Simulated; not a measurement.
# SrCl: from a guess to a relaxed structure

Aim: relax a trial structure of SrCl and see where it ends.

Program: an electronic-structure code. Level of theory: DFT PBE, scalar-relativistic, plane waves, PAW. These are calculated values, not measurements.

**1. The structure to begin with**

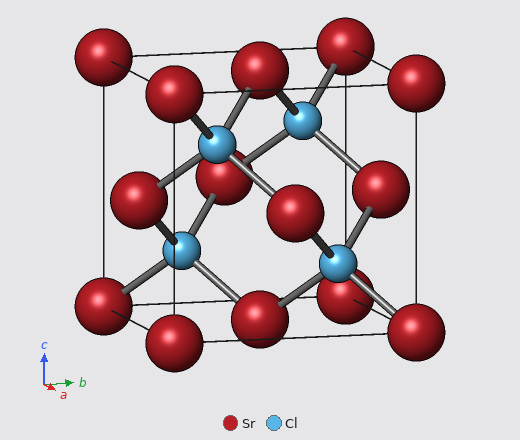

The starting structure, seen slightly off an axis (strontium red, chlorine blue). Atoms on the faces are drawn again on the opposite ones. The cell drawn here is the conventional one.

Coordinates:

```
Sr Cl
1.0
     0.00000    3.15281    3.15281
     3.15281    0.00000    3.15281
     3.15281    3.15281    0.00000
Sr Cl
1 1
Direct
  0.00000 0.00000 0.00000
  0.75000 0.75000 0.75000
```

A structure generator made this guess: species swapped into a database cell of ZnSe (F-43m, No. 216), with Sr on the Zn sites and Cl on the Se sites. The dimensions are guesses.

**2. The guess as it stands, on a coarse mesh**

The input, input.yaml:

```yaml
crystal:
  lattice:
    - [0.0, 3.15280811, 3.15280811]
    - [3.15280811, 0.0, 3.15280811]
    - [3.15280811, 3.15280811, 0.0]
  atoms:
    - { symbol: Sr, position: [0.0, 0.0, 0.0] }
    - { symbol: Cl, position: [0.75, 0.75, 0.75] }
basis:
  ecutwfc: 420
kpoints:
  mp_grid: { grid: [6, 6, 6] }
hamiltonian:
  xc: pbe
scf:
  occupations: { method: gaussian, width: 0.1 }
  lower_state_search: "off"
output:
  forces: true
  stress: true
  eigenvalues: true
```

Run with:

```sh
dft run input.yaml --threads 1 --pin off --max-ram 2560MiB --backend cpu --events-out ev --progress --plain --runs-dir out
```

Log, shortened:

```text
Warning: RAYON_NUM_THREADS=1 ignored (pool sized by the plan → 1); use --threads N
[...]
Pseudopotentials: kind: paw
Pseudopotential: Sr, paw, valence charge 10, recommended cutoff 420 eV (normal), Sr.paw
Pseudopotential: Cl, paw, valence charge 7, recommended cutoff 420 eV (normal), Cl.paw
Functional definition: PBE
[...]
Crystal: 2 atoms, lattice volume = 62.679 Å³
Basis set: ecut = 420 eV, 1243 PW (Γ), exchange–correlation on 60×60×60 points (8 copies of the dense FFT grid, shifted against one another)
Bands: 13, of which v1, the nominal top of the filled ones, is band 9 counted from 1 (8 counted from 0)
Symmetry: 24 space group operations
Space group: F-43m (ITA 216), of the structure as read, at distance tolerance 4.0e-5 Å
k-points: 16 of 216 (time reversal used)
[...]
SCF iter   1: F=—  HF=-4626.437758 eV  |F-HF|=—  |Δ(HF+E_count)|=         —  Δρ=2.86e-3  dr2=1.02e-2  ethr=1.77e-3  ⟨swp⟩=9.0  Hψ=1715  notcnv=0
[...]
SCF iter   6: F=-4626.440916 eV  HF=-4626.440916 eV  |F-HF|=2.23e-9  |Δ(HF+E_count)|=   1.57e-7  Δρ=2.20e-6  dr2=1.31e-9  ethr=5.88e-10  ⟨swp⟩=8.2  Hψ=1242  notcnv=0
[...]
SCF converged after 6 iterations
Free energy (F): -4626.440916 eV
[...]
E sigma→0 (E₀):  -4626.436016 eV
Entropy (-TS):   -0.009800 eV (-4.900 meV/atom)
Fermi energy:    7.804964 eV
[...]
--- Forces (eV/Å), atoms counted from 1 ---
  atom   1  Sr    -0.00000000     0.00000000    -0.00000000
  atom   2  Cl     0.00000000    -0.00000000     0.00000000
[...]
--- Stress (GPa, compression-positive) ---
        7.959006       0.000000      -0.000000
       -0.000000       7.959006      -0.000000
       -0.000000      -0.000000       7.959006
  P = ⅓ Tr σ = 7.9590 GPa (79.590 kbar)
--- Band table (eV; the first three rows and the last of 16) ---
  k-point 0: bands = ["-28.7748", "-10.8405", "-10.8405", "-10.8405", "-10.6333", "0.9805", "0.9805", "0.9805", "6.3134", "10.0800", "10.0800", "11.9160", "11.9160"]
[...]
```

Run time: 0.83 s. Hardware: 1 thread of Intel Xeon 6975P-C (Granite Rapids), shared host; peak memory 0.35 GiB.

From the probe: pressure 8.0 GPa, largest force 0.00 eV/Å, gap on this mesh none (metal). A guess like this is first relaxed loosely on the coarse mesh.

**3. A loose first relaxation**

Edit input.yaml of step 2 so:

```diff
@@ -21 +21,6 @@
   eigenvalues: true
+relax:
+  adjacent_minimum: "off"
+  f_tol: 0.04
+  max_steps: 70
+  cell: { stress_tol: 0.4 }
```

Run with:

```sh
dft run input.yaml --threads 1 --pin off --max-ram 2560MiB --backend cpu --events-out ev --progress --plain --runs-dir out
```

Log:

```text
Warning: RAYON_NUM_THREADS=1 ignored (pool sized by the plan → 1); use --threads N
Engine: dft, x86_64-unknown-linux-gnu
[... 4 set-up lines as earlier in the session ...]
  parameter kappa = 0.804
  parameter beta = 0.06672455060314922
  exchange = pbe_x(kappa = kappa, mu = beta*pi^2/3)
  correlation = pbe_c(beta = beta)
Crystal: 2 atoms, lattice volume = 62.679 Å³
Basis set: ecut = 420 eV, 1243 PW (Γ), exchange–correlation on 60×60×60 points (8 copies of the dense FFT grid, shifted against one another)
Bands: 13, of which v1, the nominal top of the filled ones, is band 9 counted from 1 (8 counted from 0)
[... 2 set-up lines as earlier in the session ...]
k-points: 16 of 216 (time reversal used)
Non-local potential: Sr, projectors of the file, l = 0: 3, l = 1: 2, l = 2: 2
Non-local potential: Cl, projectors of the file, l = 0: 2, l = 1: 2, l = 2: 2
PAW form: soft (Blöchl's): semilocal exchange-correlation on the pseudo side does not see the compensation charge
PAW one-centre angular grid: Sr, 110 points (default); XC on 64 Gauss nodes
PAW one-centre angular grid: Cl, 110 points (default); XC on 64 Gauss nodes
Initial density: superposition of atomic densities (neutral atoms: chi_scale 0, normalization atom), corrected by the library's trained network
Initial wavefunctions: pseudopotential atomic-orbital guess
Functional: x = pbe(κ = 0.804, μ = 0.2195149727645171), c = pbe(β = 0.06672455060314922)
SCF iter   1: F=—  HF=-4626.437758 eV  |F-HF|=—  |Δ(HF+E_count)|=         —  Δρ=2.86e-3  dr2=1.02e-2  ethr=1.77e-3  ⟨swp⟩=9.0  Hψ=1715  notcnv=0
preconditioner: auto → none  [insulator: Δε(μ)=0.167 eV  Ē_g=8.370 eV  σ=0.100 eV  W_gap=0.76  n_scr=14 (ndim 8)  ℏωp=12.4 eV  f_vac=0.000  D(μ)=2.00/eV (n_scr^D=14)  ε∞_Penn≈3.2]
SCF iter   2: F=—  HF=-4626.439411 eV  |F-HF|=—  |Δ(HF+E_count)|=   1.65e-3  Δρ=1.41e-3  dr2=1.95e-3  ethr=5.99e-5  ⟨swp⟩=2.1  Hψ=403  notcnv=0
SCF iter   3: F=—  HF=-4626.440726 eV  |F-HF|=—  |Δ(HF+E_count)|=   1.31e-3  Δρ=5.88e-4  dr2=3.72e-4  ethr=1.15e-5  ⟨swp⟩=2.0  Hψ=266  notcnv=0
SCF iter   4: F=—  HF=-4626.440897 eV  |F-HF|=—  |Δ(HF+E_count)|=   1.71e-4  Δρ=6.61e-5  dr2=4.15e-6  ethr=2.19e-6  ⟨swp⟩=2.0  Hψ=267  notcnv=0
SCF iter   5: F=—  HF=-4626.440916 eV  |F-HF|=—  |Δ(HF+E_count)|=   1.91e-5  Δρ=1.67e-5  dr2=1.87e-7  ethr=2.44e-8  ⟨swp⟩=2.6  Hψ=354  notcnv=0
SCF iter   6: F=-4626.440916 eV  HF=-4626.440916 eV  |F-HF|=2.23e-9  |Δ(HF+E_count)|=   1.57e-7  Δρ=2.20e-6  dr2=1.31e-9  ethr=5.88e-10  ⟨swp⟩=8.2  Hψ=1242  notcnv=0
SCF 1 converged in 6 iterations: F = -4626.440916 eV  dr2 = 1.31e-9
relax step   1: F+E_penalty+E_count = -4626.44091587 eV  Δ(F+E_penalty+E_count) = +0.000e0 eV  max|allowed force component| = 1.688e-16 eV/Å  Δτ_max = 0.0000 Å  P = +7.959 GPa  Ω = 62.679 Å³  (6 SCF iters, dr2 threshold 1.00e-7 eV, accepted)
Crystal: 2 atoms, lattice volume = 72.300 Å³
Basis set: ecut = 420 eV, 1411 PW (Γ), exchange–correlation on 60×60×60 points (8 copies of the dense FFT grid, shifted against one another)
Initial density: handed on by an earlier stage of this run
Initial wavefunctions: those handed on with the density
iter 1 solved again at ethr=4.21e-4 eV; its pass at ethr=3.10e-3 eV (dr2=7.16e-2 eV) is discarded
SCF iter   1: F=—  HF=-4626.763106 eV  |F-HF|=—  |Δ(HF+E_count)|=         —  Δρ=6.14e-3  dr2=7.22e-2  ethr=4.21e-4  ⟨swp⟩=1.0  Hψ=1568  notcnv=0
preconditioner: auto → LDOS  [metal: Δε(μ)=0.017 eV  Ē_g=8.132 eV  σ=0.100 eV  W_gap=0.09  n_scr=14 (ndim 8)  ℏωp=11.6 eV  f_vac=0.047  D(μ)=4.02/eV (n_scr^D=50)  β→1.0]
SCF iter   2: F=—  HF=-4626.704228 eV  |F-HF|=—  |Δ(HF+E_count)|=   5.89e-2  Δρ=4.15e-3  dr2=1.24e-2  ethr=4.21e-4  ⟨swp⟩=3.9  Hψ=438  notcnv=0
SCF iter   3: F=—  HF=-4626.739572 eV  |F-HF|=—  |Δ(HF+E_count)|=   3.53e-2  Δρ=2.21e-3  dr2=6.99e-3  ethr=7.32e-5  ⟨swp⟩=2.0  Hψ=388  notcnv=0
SCF iter   4: F=—  HF=-4626.742295 eV  |F-HF|=—  |Δ(HF+E_count)|=   2.72e-3  Δρ=9.09e-4  dr2=1.13e-3  ethr=4.11e-5  ⟨swp⟩=2.1  Hψ=292  notcnv=0
SCF iter   5: F=—  HF=-4626.743025 eV  |F-HF|=—  |Δ(HF+E_count)|=   7.29e-4  Δρ=4.91e-4  dr2=2.46e-4  ethr=6.67e-6  ⟨swp⟩=2.4  Hψ=360  notcnv=0
SCF iter   6: F=—  HF=-4626.743053 eV  |F-HF|=—  |Δ(HF+E_count)|=   2.82e-5  Δρ=2.74e-4  dr2=5.45e-5  ethr=1.44e-6  ⟨swp⟩=2.9  Hψ=340  notcnv=0
SCF iter   7: F=—  HF=-4626.743185 eV  |F-HF|=—  |Δ(HF+E_count)|=   1.32e-4  Δρ=4.98e-5  dr2=1.47e-6  ethr=3.20e-7  ⟨swp⟩=1.8  Hψ=224  notcnv=0
SCF iter   8: F=-4626.743189 eV  HF=-4626.743189 eV  |F-HF|=1.96e-7  |Δ(HF+E_count)|=   4.19e-6  Δρ=1.09e-5  dr2=6.64e-8  ethr=1.18e-9  ⟨swp⟩=5.4  Hψ=1291  notcnv=0
SCF 2 converged in 8 iterations: F = -4626.743189 eV  dr2 = 6.64e-8
relax step   2: F+E_penalty+E_count = -4626.74318905 eV  Δ(F+E_penalty+E_count) = -3.023e-1 eV  max|allowed force component| = 5.638e-17 eV/Å  Δτ_max = 0.0000 Å  P = +2.811 GPa  Ω = 72.300 Å³  energy of the carried Pulay correction = -1.500e-4 eV  (8 SCF iters, dr2 threshold 2.00e-7 eV, accepted)
Crystal: 2 atoms, lattice volume = 78.896 Å³
Basis set: ecut = 420 eV, 1471 PW (Γ), exchange–correlation on 60×60×60 points (8 copies of the dense FFT grid, shifted against one another)
iter 1 solved again at ethr=1.42e-4 eV; its pass at ethr=3.10e-3 eV (dr2=2.41e-2 eV) is discarded
SCF iter   1: F=—  HF=-4626.820333 eV  |F-HF|=—  |Δ(HF+E_count)|=         —  Δρ=3.35e-3  dr2=2.46e-2  ethr=1.42e-4  ⟨swp⟩=1.0  Hψ=1559  notcnv=0
preconditioner: auto → LDOS  [metal: Δε(μ)=0.074 eV  Ē_g=7.708 eV  σ=0.100 eV  W_gap=0.40  n_scr=14 (ndim 8)  ℏωp=11.1 eV  f_vac=0.025  D(μ)=3.69/eV (n_scr^D=26)  β→1.0]
SCF iter   2: F=—  HF=-4626.802764 eV  |F-HF|=—  |Δ(HF+E_count)|=   1.76e-2  Δρ=2.71e-3  dr2=6.04e-3  ethr=1.42e-4  ⟨swp⟩=3.1  Hψ=401  notcnv=0
SCF iter   3: F=—  HF=-4626.811042 eV  |F-HF|=—  |Δ(HF+E_count)|=   8.28e-3  Δρ=1.28e-3  dr2=2.60e-3  ethr=3.55e-5  ⟨swp⟩=2.0  Hψ=358  notcnv=0
SCF iter   4: F=—  HF=-4626.811416 eV  |F-HF|=—  |Δ(HF+E_count)|=   3.74e-4  Δρ=5.86e-4  dr2=6.76e-4  ethr=1.53e-5  ⟨swp⟩=2.0  Hψ=275  notcnv=0
SCF iter   5: F=—  HF=-4626.811439 eV  |F-HF|=—  |Δ(HF+E_count)|=   2.24e-5  Δρ=2.63e-4  dr2=9.05e-5  ethr=3.98e-6  ⟨swp⟩=2.6  Hψ=362  notcnv=0
SCF iter   6: F=—  HF=-4626.811504 eV  |F-HF|=—  |Δ(HF+E_count)|=   6.51e-5  Δρ=1.11e-4  dr2=1.09e-5  ethr=5.33e-7  ⟨swp⟩=2.0  Hψ=255  notcnv=0
SCF iter   7: F=—  HF=-4626.811522 eV  |F-HF|=—  |Δ(HF+E_count)|=   1.84e-5  Δρ=1.94e-5  dr2=2.12e-7  ethr=6.39e-8  ⟨swp⟩=1.8  Hψ=221  notcnv=0
SCF iter   8: F=-4626.811523 eV  HF=-4626.811523 eV  |F-HF|=1.61e-8  |Δ(HF+E_count)|=   6.86e-7  Δρ=3.01e-6  dr2=3.15e-9  ethr=1.18e-9  ⟨swp⟩=7.3  Hψ=1152  notcnv=0
SCF 3 converged in 8 iterations: F = -4626.811523 eV  dr2 = 3.15e-9
relax step   3: F+E_penalty+E_count = -4626.81152297 eV  Δ(F+E_penalty+E_count) = -6.833e-2 eV  max|allowed force component| = 2.747e-17 eV/Å  Δτ_max = 0.0000 Å  P = +0.600 GPa  Ω = 78.896 Å³  energy of the carried Pulay correction = -2.412e-4 eV  (8 SCF iters, dr2 threshold 2.00e-7 eV, accepted)
Crystal: 2 atoms, lattice volume = 80.899 Å³
Basis set: ecut = 420 eV, 1591 PW (Γ), exchange–correlation on 60×60×60 points (8 copies of the dense FFT grid, shifted against one another)
iter 1 solved again at ethr=1.04e-5 eV; its pass at ethr=3.10e-3 eV (dr2=1.76e-3 eV) is discarded
SCF iter   1: F=—  HF=-4626.816154 eV  |F-HF|=—  |Δ(HF+E_count)|=         —  Δρ=8.87e-4  dr2=1.76e-3  ethr=1.04e-5  ⟨swp⟩=1.6  Hψ=1530  notcnv=0
preconditioner: auto → LDOS  [metal: Δε(μ)=0.073 eV  Ē_g=7.503 eV  σ=0.100 eV  W_gap=0.39  n_scr=14 (ndim 8)  ℏωp=10.9 eV  f_vac=0.011  D(μ)=3.81/eV (n_scr^D=26)  β→1.0]
SCF iter   2: F=—  HF=-4626.815022 eV  |F-HF|=—  |Δ(HF+E_count)|=   1.13e-3  Δρ=7.44e-4  dr2=4.53e-4  ethr=1.03e-5  ⟨swp⟩=2.9  Hψ=336  notcnv=0
preconditioner: auto → Kerker (q_TF=auto, 2.104 Å⁻¹)  [metal: Δε(μ)=0.073 eV  Ē_g=7.455 eV  σ=0.100 eV  W_gap=0.39  n_scr=14 (ndim 8)  ℏωp=10.9 eV  f_vac=0.009  D(μ)=3.78/eV (n_scr^D=26)  β→0.5]
SCF iter   3: F=—  HF=-4626.815405 eV  |F-HF|=—  |Δ(HF+E_count)|=   3.83e-4  Δρ=2.93e-4  dr2=1.28e-4  ethr=2.66e-6  ⟨swp⟩=2.0  Hψ=267  notcnv=0
SCF iter   4: F=—  HF=-4626.815505 eV  |F-HF|=—  |Δ(HF+E_count)|=   9.95e-5  Δρ=7.90e-5  dr2=1.23e-5  ethr=7.53e-7  ⟨swp⟩=2.8  Hψ=332  notcnv=0
SCF iter   5: F=—  HF=-4626.815510 eV  |F-HF|=—  |Δ(HF+E_count)|=   5.82e-6  Δρ=2.38e-5  dr2=1.23e-6  ethr=7.22e-8  ⟨swp⟩=2.8  Hψ=270  notcnv=0
SCF iter   6: F=-4626.815512 eV  HF=-4626.815512 eV  |F-HF|=1.46e-7  |Δ(HF+E_count)|=   1.29e-6  Δρ=7.89e-6  dr2=8.52e-8  ethr=1.18e-9  ⟨swp⟩=4.7  Hψ=1163  notcnv=0
SCF 4 converged in 6 iterations: F = -4626.815512 eV  dr2 = 8.52e-8
relax step   4: F+E_penalty+E_count = -4626.81551193 eV  Δ(F+E_penalty+E_count) = -3.989e-3 eV  max|allowed force component| = 4.106e-17 eV/Å  Δτ_max = 0.0000 Å  P = +0.053 GPa  Ω = 80.899 Å³  energy of the carried Pulay correction = -2.673e-4 eV  (6 SCF iters, dr2 threshold 2.00e-7 eV, accepted)
Basis set: ecut = 420 eV, 1591 PW (Γ), exchange–correlation on 72×72×72 points (8 copies of the dense FFT grid, shifted against one another)
Initial wavefunctions: pseudopotential atomic-orbital guess (no wavefunctions were taken with the density)
iter 1 solved again at ethr=9.77e-8 eV; its pass at ethr=3.10e-3 eV (dr2=1.66e-5 eV) is discarded
SCF iter   1: F=—  HF=-4626.816424 eV  |F-HF|=—  |Δ(HF+E_count)|=         —  Δρ=1.77e-4  dr2=3.00e-6  ethr=9.77e-8  ⟨swp⟩=4.9  Hψ=2507  notcnv=0
preconditioner: auto → Kerker (q_TF=auto, 2.104 Å⁻¹)  [metal: Δε(μ)=0.073 eV  Ē_g=7.461 eV  σ=0.100 eV  W_gap=0.39  n_scr=14 (ndim 8)  ℏωp=10.9 eV  f_vac=0.008  D(μ)=3.78/eV (n_scr^D=26)]
SCF iter   2: F=—  HF=-4626.816524 eV  |F-HF|=—  |Δ(HF+E_count)|=   1.00e-4  Δρ=9.41e-5  dr2=8.67e-7  ethr=1.76e-8  ⟨swp⟩=2.0  Hψ=266  notcnv=0
SCF iter   3: F=—  HF=-4626.816556 eV  |F-HF|=—  |Δ(HF+E_count)|=   3.10e-5  Δρ=3.65e-6  dr2=1.87e-8  ethr=5.10e-9  ⟨swp⟩=2.0  Hψ=285  notcnv=0
SCF iter   4: F=—  HF=-4626.816556 eV  |F-HF|=—  |Δ(HF+E_count)|=   2.80e-8  Δρ=1.68e-6  dr2=6.73e-9  ethr=1.10e-10  ⟨swp⟩=2.1  Hψ=266  notcnv=0
SCF iter   5: F=-4626.816556 eV  HF=-4626.816556 eV  |F-HF|=2.45e-10  |Δ(HF+E_count)|=   7.24e-9  Δρ=5.59e-7  dr2=2.72e-10  ethr=7.53e-12  ⟨swp⟩=4.1  Hψ=981  notcnv=0
SCF 5 converged in 5 iterations: F = -4626.816556 eV  dr2 = 2.72e-10
relax step   5: F+E_penalty+E_count = -4626.81655556 eV  Δ(F+E_penalty+E_count) = -1.044e-3 eV  max|allowed force component| = 4.301e-17 eV/Å  Δτ_max = 0.0000 Å  P = +0.073 GPa  Ω = 80.899 Å³  stress off target by 7.30e-2 GPa  SCF on the basis re-selected at this cell (its energy is not comparable with the rows above)  (5 SCF iters)
basis re-selected at this cell: Δ(F+E_penalty+E_count) = -1.044e-3 eV, ΔP = +0.020 GPa vs the last step (what re-selecting the basis moved, of the pressure what is left beyond the Pulay correction that the steps carried, after the strain that the cell walked since its last selection, with what the two solves' SCF thresholds leave and, on support functions, any second-order correction that the steps lacked; it is no measure of the basis error at this ecutwfc). The dense FFT grid was sized anew with the basis: this SCF ran on 36×36×36 points, the steps before it on 30×30×30, so part of this shift can come from that change (see relax.cell in the input reference). This SCF's stress stands 7.30e-2 GPa from its target on what of the cell is left free (relax.cell.stress_tol is 4.00e-1 GPa) and its largest allowed force component is 4.30e-17 eV/Å (relax.f_tol is 4.00e-2 eV/Å): within both
SCF converged after 5 iterations
Free energy (F): -4626.816556 eV
Harris-Foulkes:  -4626.816556 eV  (|F-HF|=2.45e-10)
Internal energy: -4626.797636 eV  (E = F + TS)
E sigma→0 (E₀):  -4626.807096 eV
Entropy (-TS):   -0.018919 eV (-9.460 meV/atom)
Fermi energy:    5.646107 eV
--- Per-component energies (eV) ---
  E_band       = -167.185379
  E_kinetic    = 404.657894
  E_local      = -1106.524606  (includes V_loc(G=0)·N_el)
  E_nonlocal   = 230.387405
  E_hartree    = 312.324138
  E_xc         = -279.681399
  E_vxc        = -283.006531  (∫ρ·V_xc dr)
  E_paw        = -3353.804283  (= ΣΔE_a)
  E_vpaw       = -37.348040  (= ΣTr[D̂ρ^β])
  E_aug_tail   = 0.000090  (compensation charges beyond the density's cutoff)
  E_ewald      = -834.156876
  E_smearing   = -0.018919  (= −TS)
  E_closure    = 0.000000  (closes the sum)
  Σ components = -4626.816556   (vs F -4626.816556, Δ=0.00e0)
--- Forces (eV/Å), atoms counted from 1 ---
  atom   1  Sr     0.00000000     0.00000000     0.00000000
  atom   2  Cl    -0.00000000     0.00000000    -0.00000000
  max |Σ_I F_I| component: 8.98e-17 eV/Å
--- Stress (GPa, compression-positive) ---
        0.073008      -0.000000      -0.000000
       -0.000000       0.073008       0.000000
       -0.000000       0.000000       0.073008
  P = ⅓ Tr σ = 0.0730 GPa (0.730 kbar)
--- Band table (eV; the first three rows and the last of 16) ---
  k-point 0: bands = ["-31.6836", "-13.6600", "-13.6600", "-13.6600", "-12.0810", "-0.4843", "-0.4843", "-0.4843", "3.9663", "7.7539", "7.7539", "8.9604", "8.9604"]
  k-point 1: bands = ["-31.6828", "-13.7277", "-13.6631", "-13.6631", "-12.0048", "-0.5776", "-0.4626", "-0.4626", "4.4494", "7.5461", "7.5461", "8.6711", "9.2388"]
  k-point 2: bands = ["-31.6812", "-13.8468", "-13.6691", "-13.6691", "-11.8697", "-0.6989", "-0.4211", "-0.4211", "5.4663", "7.4813", "7.4813", "7.7578", "9.0937"]
  k-point 15: bands = ["-31.6794", "-13.9354", "-13.6999", "-13.6898", "-11.7252", "-0.7351", "-0.4521", "-0.3223", "5.5483", "6.5552", "8.4331", "8.7081", "9.3151"]
--- Relaxed structure (4 steps of the walk, 4 accepted, 1 SCFs on fresh bases) ---
  F+E_penalty+E_count = -4626.81655556 eV   max|allowed force component| = 4.301e-17 eV/Å   (the final SCF, on the basis selected at the relaxed cell)
  cell:  # Å, volume = 80.8992 Å³
    - [-7.439243168027561e-33, 3.432717909533326, 3.432717909533326]
    - [3.432717909533326, 1.6751035558144252e-33, 3.432717909533326]
    - [3.432717909533326, 3.432717909533326, 5.241863978841338e-33]
  atoms:
    - { symbol: Sr, position: [-2.036205901947767e-33, 3.441187974291726e-33, 1.3438958952855264e-33] }
    - { symbol: Cl, position: [0.7499999999999999, 0.7499999999999999, 0.7499999999999999] }
```

Run time: 6.8 s. Hardware: 1 thread of Intel Xeon 6975P-C (Granite Rapids), shared host; peak memory 0.4 GiB.

Step by step:

| step | energy from step 1 (eV/cell) | largest force component (eV/Å) | pressure (GPa) | volume (Å³) |
| --- | --- | --- | --- | --- |
| 1 | 0.0000 | 0.0000 | 7.96 | 62.68 |
| 2 | -0.3023 | 0.0000 | 2.81 | 72.30 |
| 3 | -0.3706 | 0.0000 | 0.60 | 78.90 |
| 4 | -0.3746 | 0.0000 | 0.05 | 80.90 |
| 5 | -0.3756 | 0.0000 | 0.07 | 80.90 |

Step 1 is the start. Step 5 repeats the geometry before it on a plane-wave basis chosen anew for that cell, so its energy need not be comparable with the rows above.

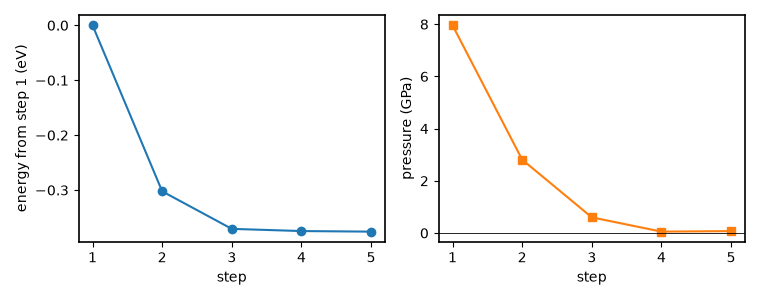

Energy and pressure along the relaxation.

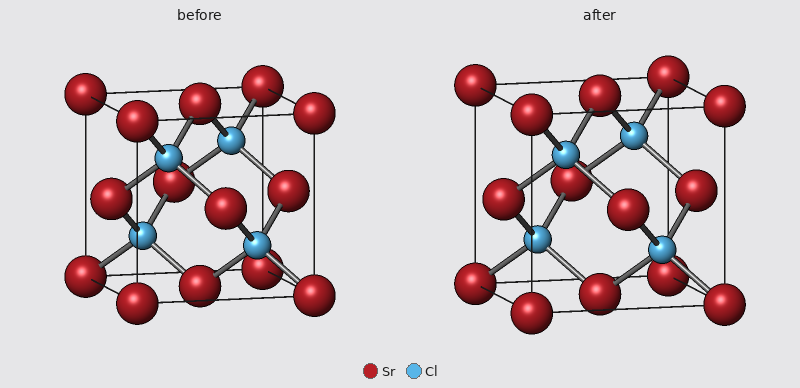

Before and after, at one scale.

Lengths and angles in the start's conventional setting:

|  | before | after | change |
| --- | --- | --- | --- |
| a (Å) | 6.306 | 6.865 | +8.9 % |
| b (Å) | 6.306 | 6.865 | +8.9 % |
| c (Å) | 6.306 | 6.865 | +8.9 % |
| volume (Å³/atom) | 31.34 | 40.45 | +29.1 % |
| shortest distance (Å) | 2.730 | 2.973 | +8.9 % |
| space group (0.01 Å) | F-43m | F-43m | same |

Forces and stress were held to the start's 24 operations: a distortion of lower symmetry was not tested.

[end of part 1 of 2]
